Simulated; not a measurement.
# Which axis? Three views of BiSb

BiSb (space group P6₃/mmc, No. 194), a = 4.284 Å and c = 7.886 Å. This is the relaxed structure, by PBEsol.

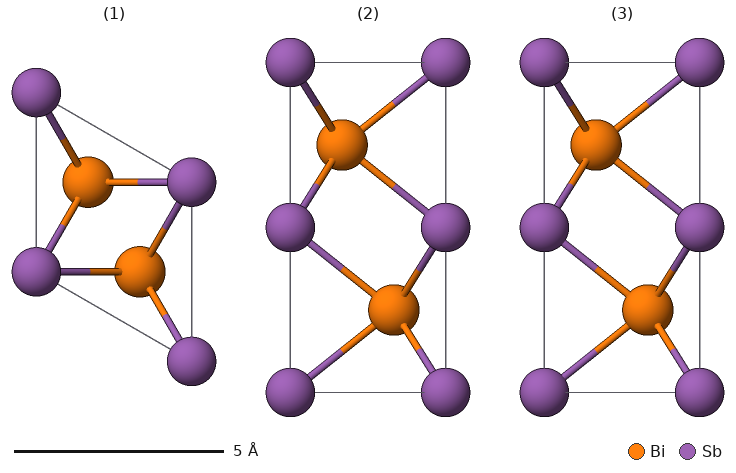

**Which panel looks down c?** Panel (1). Down c the outline of a hexagonal cell is a rhombus with angles of 60° and 120°, 4.28 Å on a side. The other two show rectangles of 3.71 by 7.89 Å, since a and b make an angle of 120° and so one of them is seen foreshortened.

Atoms that lie behind one another merge in such a view: the 14 balls drawn show at 8 places down a, 8 places down b and 6 places down c.

The structure was constructed for the calculation and doesn't come from an experiment.

Measured cost: 39 s on 4 threads of Arm Neoverse N1, shared host (cell relaxation, PBEsol, BiSb, 4 atoms, k-mesh 12×12×6, cutoff 420 eV).
